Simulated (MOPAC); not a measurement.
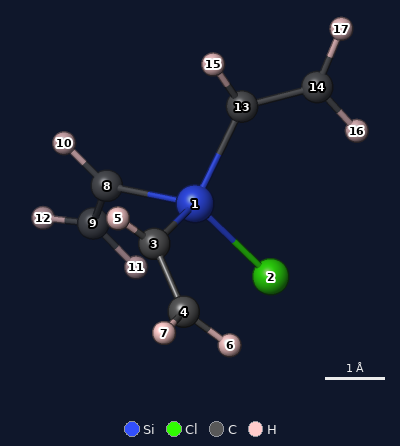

Figure 1. The starting structure (ball-and-stick view, seen at a tilt; atoms are numbered from 1 in the order of the input). Bond lengths as drawn: Cl–Si 2.04 Å, C–C 1.36 to 1.39 Å, C–H 0.91 to 1.14 Å and C–Si 1.87 to 1.91 Å.

Geometry relaxation, with input and output: C₆H₉ClSi (part 1 of 2)

- system: C₆H₉ClSi (SiCl(vinyl)3)
- method: PM6-D3H4, closed shell, dispersion D3H4 (MOPAC 23.2.5)

The atoms were displaced at random from an optimised geometry.

### Input file (job.mop)
```
PM6-D3H4 CYCLES=300 GRADIENTS GNORM=0.1 THREADS=1 AUX(PRECISION=6)
job C6H9ClSi

Si    -0.026027 +1    -0.020154 +1     0.121828 +1
Cl     0.008109 +1     0.048690 +1     2.155511 +1
C      1.692854 +1    -0.237332 +1    -0.673865 +1
C      2.767696 +1    -0.475494 +1     0.130653 +1
H      1.823987 +1    -0.239522 +1    -1.571811 +1
H      2.777851 +1    -0.606337 +1     1.175085 +1
H      3.713491 +1    -0.649787 +1    -0.294717 +1
C     -0.658988 +1     1.579454 +1    -0.603525 +1
C     -0.956026 +1     2.698517 +1     0.171237 +1
H     -0.935726 +1     1.745144 +1    -1.601534 +1
H     -0.813958 +1     2.674340 +1     1.288876 +1
H     -1.285029 +1     3.661143 +1    -0.173474 +1
C     -1.156757 +1    -1.407132 +1    -0.481686 +1
C     -1.892994 +1    -2.233944 +1     0.352317 +1
H     -1.149197 +1    -1.697431 +1    -1.535797 +1
H     -1.817405 +1    -2.152441 +1     1.482109 +1
H     -2.458458 +1    -3.102752 +1    -0.121364 +1
```

Machine: 1 thread of Arm Neoverse N1, 90 GiB of memory available, shared host.

Run as:
```bash
mopac job.mop
```

### Log
```
MOPAC v23.2.5
PM6-D3H4 CALCULATION RESULTS

 *  PM6-D3H4   - CORRECT DISPERSION AND HYDROGEN BOND TERMS USING THE D3H4 METHOD
 *  THREADS=1  - MULTI-THREADING NOT USED
 *  CYCLES=    - DO A MAXIMUM OF 300 STEPS
 *  GNORM      - EXIT WHEN GRADIENT NORM DROPS BELOW 0.100
 *  AUX        - OUTPUT AUXILIARY INFORMATION
 *  GRADIENTS  - ALL GRADIENTS TO BE PRINTED
PM6-D3H4 CYCLES=300 GRADIENTS GNORM=0.1 THREADS=1 AUX(PRECISION=6)
 job C6H9ClSi

   ATOM   CHEMICAL          X               Y               Z
  NUMBER   SYMBOL      (ANGSTROMS)     (ANGSTROMS)     (ANGSTROMS)

     1      Si         -0.02602700  *  -0.02015400  *   0.12182800  *
     2      Cl          0.00810900  *   0.04869000  *   2.15551100  *
     3       C          1.69285400  *  -0.23733200  *  -0.67386500  *
     4       C          2.76769600  *  -0.47549400  *   0.13065300  *
     5       H          1.82398700  *  -0.23952200  *  -1.57181100  *
     6       H          2.77785100  *  -0.60633700  *   1.17508500  *
     7       H          3.71349100  *  -0.64978700  *  -0.29471700  *
     8       C         -0.65898800  *   1.57945400  *  -0.60352500  *
     9       C         -0.95602600  *   2.69851700  *   0.17123700  *
    10       H         -0.93572600  *   1.74514400  *  -1.60153400  *
    11       H         -0.81395800  *   2.67434000  *   1.28887600  *
    12       H         -1.28502900  *   3.66114300  *  -0.17347400  *
    13       C         -1.15675700  *  -1.40713200  *  -0.48168600  *
    14       C         -1.89299400  *  -2.23394400  *   0.35231700  *
    15       H         -1.14919700  *  -1.69743100  *  -1.53579700  *
    16       H         -1.81740500  *  -2.15244100  *   1.48210900  *
    17       H         -2.45845800  *  -3.10275200  *  -0.12136400  *

          CARTESIAN COORDINATES

    NO.       ATOM           X           Y           Z

     1        Si         -0.0260     -0.0202      0.1218
     2        Cl          0.0081      0.0487      2.1555
     3         C          1.6929     -0.2373     -0.6739
     4         C          2.7677     -0.4755      0.1307
     5         H          1.8240     -0.2395     -1.5718
     6         H          2.7779     -0.6063      1.1751
     7         H          3.7135     -0.6498     -0.2947
     8         C         -0.6590      1.5795     -0.6035
     9         C         -0.9560      2.6985      0.1712
    10         H         -0.9357      1.7451     -1.6015
    11         H         -0.8140      2.6743      1.2889
    12         H         -1.2850      3.6611     -0.1735
    13         C         -1.1568     -1.4071     -0.4817
    14         C         -1.8930     -2.2339      0.3523
    15         H         -1.1492     -1.6974     -1.5358
    16         H         -1.8174     -2.1524      1.4821
    17         H         -2.4585     -3.1028     -0.1214

           Empirical Formula: C6 H9 Si Cl  =    17 atoms

      MOLECULAR POINT GROUP   :   C1

      RHF CALCULATION, NO. OF DOUBLY OCCUPIED LEVELS = 22

          Geometry optimization using EF

          DIAGONAL MATRIX USED AS START HESSIAN
```

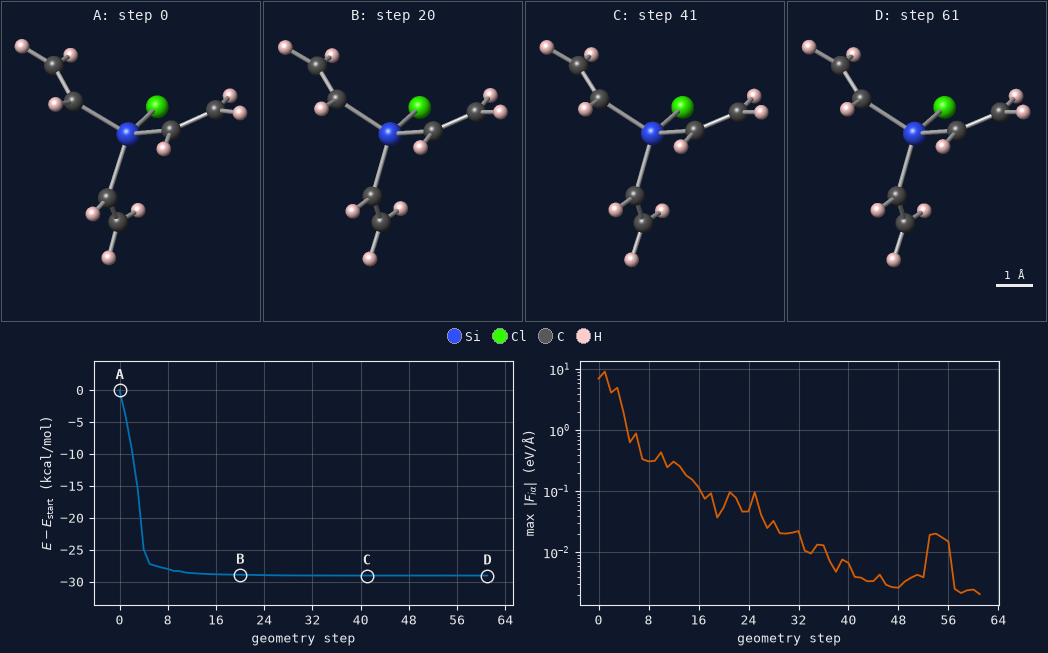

Figure 2. Frames of the relaxation (ball-and-stick view, seen at a tilt) above the curves, on which the letters mark them (steps are counted from 0).

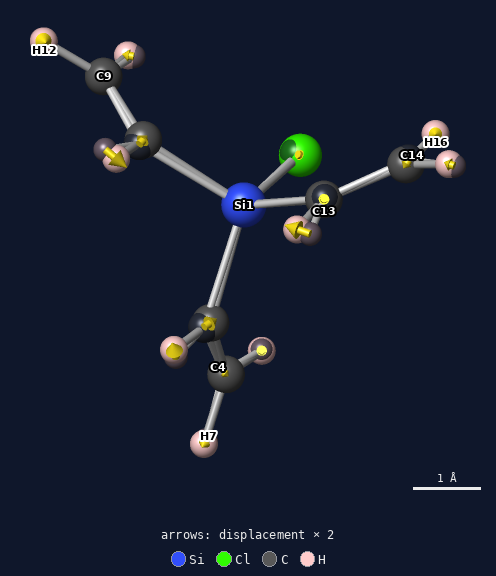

Figure 3. Start (faint) and end (solid) with the displacements as yellow arrows, magnified 2 times (ball-and-stick view, seen at a tilt). The two geometries are laid on each other by the best rigid fit. After 61 geometry steps the energy has fallen by 29.0 kcal/mol. Largest force component: 7.1 eV/Å at the start, 0.0021 eV/Å at the end. The largest moves after the best rigid fit, 0.22 Å, are those of H10 and H15. Largest moves by element: H 0.22 Å, C 0.14 Å, Cl 0.06 Å, Si 0.03 Å. Among the contacts that change: C3–H5 0.907 → 1.105 Å, Si1–C3 1.907 → 1.845 Å, C8–H10 1.049 → 1.105 Å, C13–C14 1.386 → 1.332 Å. Among the angles that change: Si1–C8–H10 126.5° → 112.6°, Si1–C3–H5 122.9° → 112.5°, C9–C8–H10 110.2° → 120.3°. (Atoms are counted from 1 in the order of the input.)

```
 CYCLE:     1 TIME:   0.016 TIME LEFT:  2.00D  GRAD.:   280.548 HEAT:  26.36259
 CYCLE:     2 TIME:   0.012 TIME LEFT:  2.00D  GRAD.:   586.106 HEAT:  22.33755
 CYCLE:     3 TIME:   0.008 TIME LEFT:  2.00D  GRAD.:   252.012 HEAT:  17.27318
 CYCLE:     4 TIME:   0.008 TIME LEFT:  2.00D  GRAD.:   215.403 HEAT:  11.01566
 CYCLE:     5 TIME:   0.020 TIME LEFT:  2.00D  GRAD.:    96.837 HEAT:  1.476917
 CYCLE:     6 TIME:   0.016 TIME LEFT:  2.00D  GRAD.:    37.487 HEAT:-0.8565574
 CYCLE:     7 TIME:   0.027 TIME LEFT:  2.00D  GRAD.:    45.808 HEAT: -1.146051
 CYCLE:     8 TIME:   0.008 TIME LEFT:  2.00D  GRAD.:    19.174 HEAT: -1.412592
 CYCLE:     9 TIME:   0.008 TIME LEFT:  2.00D  GRAD.:    19.039 HEAT: -1.624369
 CYCLE:    10 TIME:   0.008 TIME LEFT:  2.00D  GRAD.:    15.320 HEAT: -1.927562
 CYCLE:    11 TIME:   0.008 TIME LEFT:  2.00D  GRAD.:    24.157 HEAT: -1.976313
 CYCLE:    12 TIME:   0.008 TIME LEFT:  2.00D  GRAD.:    15.014 HEAT: -2.195713
 CYCLE:    13 TIME:   0.008 TIME LEFT:  2.00D  GRAD.:    13.266 HEAT: -2.273834
 CYCLE:    14 TIME:   0.008 TIME LEFT:  2.00D  GRAD.:    14.121 HEAT: -2.341235
 CYCLE:    15 TIME:   0.008 TIME LEFT:  2.00D  GRAD.:    11.840 HEAT: -2.401415
 CYCLE:    16 TIME:   0.012 TIME LEFT:  2.00D  GRAD.:     9.088 HEAT: -2.434511
 CYCLE:    17 TIME:   0.008 TIME LEFT:  2.00D  GRAD.:     7.398 HEAT: -2.462631
 CYCLE:    18 TIME:   0.008 TIME LEFT:  2.00D  GRAD.:     4.725 HEAT: -2.490619
 CYCLE:    19 TIME:   0.016 TIME LEFT:  2.00D  GRAD.:     5.348 HEAT: -2.500328
 CYCLE:    20 TIME:   0.008 TIME LEFT:  2.00D  GRAD.:     2.515 HEAT: -2.517755
 CYCLE:    21 TIME:   0.008 TIME LEFT:  2.00D  GRAD.:     3.195 HEAT: -2.532174
 CYCLE:    22 TIME:   0.008 TIME LEFT:  2.00D  GRAD.:     5.256 HEAT: -2.543349
 CYCLE:    23 TIME:   0.008 TIME LEFT:  2.00D  GRAD.:     4.192 HEAT: -2.562758
 CYCLE:    24 TIME:   0.008 TIME LEFT:  2.00D  GRAD.:     2.812 HEAT: -2.577402
 CYCLE:    25 TIME:   0.012 TIME LEFT:  2.00D  GRAD.:     3.402 HEAT: -2.597694
 CYCLE:    26 TIME:   0.008 TIME LEFT:  2.00D  GRAD.:     4.024 HEAT: -2.613567
 CYCLE:    27 TIME:   0.008 TIME LEFT:  2.00D  GRAD.:     2.463 HEAT: -2.625604
 CYCLE:    28 TIME:   0.008 TIME LEFT:  2.00D  GRAD.:     1.610 HEAT: -2.632800
 CYCLE:    29 TIME:   0.008 TIME LEFT:  2.00D  GRAD.:     1.927 HEAT: -2.637423
 CYCLE:    30 TIME:   0.008 TIME LEFT:  2.00D  GRAD.:     1.554 HEAT: -2.641275
 CYCLE:    31 TIME:   0.008 TIME LEFT:  2.00D  GRAD.:     1.244 HEAT: -2.645252
 CYCLE:    32 TIME:   0.008 TIME LEFT:  2.00D  GRAD.:     1.442 HEAT: -2.649010
 CYCLE:    33 TIME:   0.012 TIME LEFT:  2.00D  GRAD.:     1.228 HEAT: -2.651535
 CYCLE:    34 TIME:   0.008 TIME LEFT:  2.00D  GRAD.:     0.734 HEAT: -2.653233
 CYCLE:    35 TIME:   0.008 TIME LEFT:  2.00D  GRAD.:     0.621 HEAT: -2.654156
 CYCLE:    36 TIME:   0.008 TIME LEFT:  2.00D  GRAD.:     0.796 HEAT: -2.655391
 CYCLE:    37 TIME:   0.008 TIME LEFT:  2.00D  GRAD.:     0.792 HEAT: -2.656364
 CYCLE:    38 TIME:   0.008 TIME LEFT:  2.00D  GRAD.:     0.494 HEAT: -2.656880
 CYCLE:    39 TIME:   0.008 TIME LEFT:  2.00D  GRAD.:     0.379 HEAT: -2.657156
 CYCLE:    40 TIME:   0.012 TIME LEFT:  2.00D  GRAD.:     0.403 HEAT: -2.657762
 CYCLE:    41 TIME:   0.008 TIME LEFT:  2.00D  GRAD.:     0.372 HEAT: -2.657975
 CYCLE:    42 TIME:   0.008 TIME LEFT:  2.00D  GRAD.:     0.280 HEAT: -2.658098
 CYCLE:    43 TIME:   0.008 TIME LEFT:  2.00D  GRAD.:     0.228 HEAT: -2.658282
 CYCLE:    44 TIME:   0.008 TIME LEFT:  2.00D  GRAD.:     0.171 HEAT: -2.658580
 CYCLE:    45 TIME:   0.008 TIME LEFT:  2.00D  GRAD.:     0.165 HEAT: -2.658670
 CYCLE:    46 TIME:   0.012 TIME LEFT:  2.00D  GRAD.:     0.296 HEAT: -2.658129
 CYCLE:    47 TIME:   0.008 TIME LEFT:  2.00D  GRAD.:     0.158 HEAT: -2.658782
 CYCLE:    48 TIME:   0.008 TIME LEFT:  2.00D  GRAD.:     0.137 HEAT: -2.658888
 CYCLE:    49 TIME:   0.008 TIME LEFT:  2.00D  GRAD.:     0.137 HEAT: -2.659013
 CYCLE:    50 TIME:   0.012 TIME LEFT:  2.00D  GRAD.:     0.188 HEAT: -2.659150
 CYCLE:    51 TIME:   0.008 TIME LEFT:  2.00D  GRAD.:     0.242 HEAT: -2.659182
 CYCLE:    52 TIME:   0.008 TIME LEFT:  2.00D  GRAD.:     0.246 HEAT: -2.658937
 CYCLE:    53 TIME:   0.008 TIME LEFT:  2.00D  GRAD.:     0.196 HEAT: -2.659118
 CYCLE:    54 TIME:   0.012 TIME LEFT:  2.00D  GRAD.:     1.064 HEAT: -2.658089
 CYCLE:    55 TIME:   0.020 TIME LEFT:  2.00D  GRAD.:     1.068 HEAT: -2.653661
 CYCLE:    56 TIME:   0.008 TIME LEFT:  2.00D  GRAD.:     0.907 HEAT: -2.658100
 CYCLE:    57 TIME:   0.012 TIME LEFT:  2.00D  GRAD.:     0.813 HEAT: -2.658664
 CYCLE:    58 TIME:   0.008 TIME LEFT:  2.00D  GRAD.:     0.133 HEAT: -2.659346
 CYCLE:    59 TIME:   0.008 TIME LEFT:  2.00D  GRAD.:     0.102 HEAT: -2.659389
 CYCLE:    60 TIME:   0.008 TIME LEFT:  2.00D  GRAD.:     0.146 HEAT: -2.659533
 CYCLE:    61 TIME:   0.008 TIME LEFT:  2.00D  GRAD.:     0.135 HEAT: -2.659726
 CYCLE:    62 TIME:   0.008 TIME LEFT:  2.00D  GRAD.:     0.095 HEAT: -2.659912

     GRADIENT =  0.09547 IS LESS THAN CUTOFF =  0.10000

 -------------------------------------------------------------------------------
 PM6-D3H4 CYCLES=300 GRADIENTS GNORM=0.1 THREADS=1 AUX(PRECISION=6)
 job C6H9ClSi

     GEOMETRY OPTIMISED USING EIGENVECTOR FOLLOWING (EF).
     SCF FIELD WAS ACHIEVED

                              PM6-D3H4 CALCULATION

          FINAL HEAT OF FORMATION =         -2.65991 KCAL/MOL =     -11.12907 KJ/MOL

          COSMO AREA              =        184.74 SQUARE ANGSTROMS
          COSMO VOLUME            =        187.87 CUBIC ANGSTROMS

          GRADIENT NORM           =          0.09547          =       0.02315 PER ATOM
          IONIZATION POTENTIAL    =          9.968469 EV
          HOMO LUMO ENERGIES (EV) =         -9.968  0.201
          NO. OF FILLED LEVELS    =         22
          MOLECULAR WEIGHT        =        144.6756         POINT GROUP:  C1

          MOLECULAR DIMENSIONS (Angstroms)

            Atom       Atom       Distance
            H    17    H    12     6.69577
            H     7    H    12     5.72201
            H    15   Cl     2     3.79901

          SCF CALCULATIONS        =         69

          WALL-CLOCK TIME         =      0.605 SECONDS
          COMPUTATION TIME        =      0.605 SECONDS

       FINAL  POINT  AND  DERIVATIVES

   PARAMETER     ATOM    TYPE            VALUE        GRADIENT
      1          1 Si    CARTESIAN X    -0.035413      0.009704  KCAL/ANGSTROM
      2          1 Si    CARTESIAN Y    -0.010790     -0.006417  KCAL/ANGSTROM
      3          1 Si    CARTESIAN Z     0.128634     -0.005035  KCAL/ANGSTROM
      4          2 Cl    CARTESIAN X     0.028726     -0.027695  KCAL/ANGSTROM
      5          2 Cl    CARTESIAN Y     0.036941     -0.011034  KCAL/ANGSTROM
      6          2 Cl    CARTESIAN Z     2.175489      0.001644  KCAL/ANGSTROM
      7          3  C    CARTESIAN X     1.653352      0.007065  KCAL/ANGSTROM
      8          3  C    CARTESIAN Y    -0.270272      0.019363  KCAL/ANGSTROM
      9          3  C    CARTESIAN Z    -0.567698      0.003100  KCAL/ANGSTROM
     10          4  C    CARTESIAN X     2.775607     -0.008198  KCAL/ANGSTROM
     11          4  C    CARTESIAN Y    -0.513839      0.008214  KCAL/ANGSTROM
     12          4  C    CARTESIAN Z     0.107674      0.003449  KCAL/ANGSTROM
     13          5  H    CARTESIAN X     1.669885      0.009949  KCAL/ANGSTROM
     14          5  H    CARTESIAN Y    -0.206400      0.002568  KCAL/ANGSTROM
     15          5  H    CARTESIAN Z    -1.670444     -0.014056  KCAL/ANGSTROM
     16          6  H    CARTESIAN X     2.811477      0.006719  KCAL/ANGSTROM
     17          6  H    CARTESIAN Y    -0.585012     -0.003295  KCAL/ANGSTROM
     18          6  H    CARTESIAN Z     1.197810     -0.005080  KCAL/ANGSTROM
     19          7  H    CARTESIAN X     3.736659     -0.048015  KCAL/ANGSTROM
     20          7  H    CARTESIAN Y    -0.658275     -0.005824  KCAL/ANGSTROM
     21          7  H    CARTESIAN Z    -0.391022      0.011149  KCAL/ANGSTROM
     22          8  C    CARTESIAN X    -0.699646     -0.002639  KCAL/ANGSTROM
     23          8  C    CARTESIAN Y     1.577982      0.020645  KCAL/ANGSTROM
     24          8  C    CARTESIAN Z    -0.534588     -0.008768  KCAL/ANGSTROM
     25          9  C    CARTESIAN X    -0.960391      0.001529  KCAL/ANGSTROM
     26          9  C    CARTESIAN Y     2.690120      0.004602  KCAL/ANGSTROM
     27          9  C    CARTESIAN Z     0.151124      0.000893  KCAL/ANGSTROM
     28         10  H    CARTESIAN X    -0.876502     -0.004246  KCAL/ANGSTROM
     29         10  H    CARTESIAN Y     1.541566     -0.011954  KCAL/ANGSTROM
     30         10  H    CARTESIAN Z    -1.624257      0.001652  KCAL/ANGSTROM
     31         11  H    CARTESIAN X    -0.803251      0.047003  KCAL/ANGSTROM
     32         11  H    CARTESIAN Y     2.775678     -0.001602  KCAL/ANGSTROM
     33         11  H    CARTESIAN Z     1.229515      0.006273  KCAL/ANGSTROM
     34         12  H    CARTESIAN X    -1.350798     -0.010692  KCAL/ANGSTROM
     35         12  H    CARTESIAN Y     3.591823      0.015213  KCAL/ANGSTROM
     36         12  H    CARTESIAN Z    -0.326252     -0.002313  KCAL/ANGSTROM
     37         13  C    CARTESIAN X    -1.119604      0.014351  KCAL/ANGSTROM
     38         13  C    CARTESIAN Y    -1.386305     -0.007873  KCAL/ANGSTROM
     39         13  C    CARTESIAN Z    -0.452264      0.000855  KCAL/ANGSTROM
     40         14  C    CARTESIAN X    -1.840480      0.011133  KCAL/ANGSTROM
     41         14  C    CARTESIAN Y    -2.217469     -0.010318  KCAL/ANGSTROM
     42         14  C    CARTESIAN Z     0.298976      0.003710  KCAL/ANGSTROM
     43         15  H    CARTESIAN X    -1.128518     -0.003891  KCAL/ANGSTROM
```
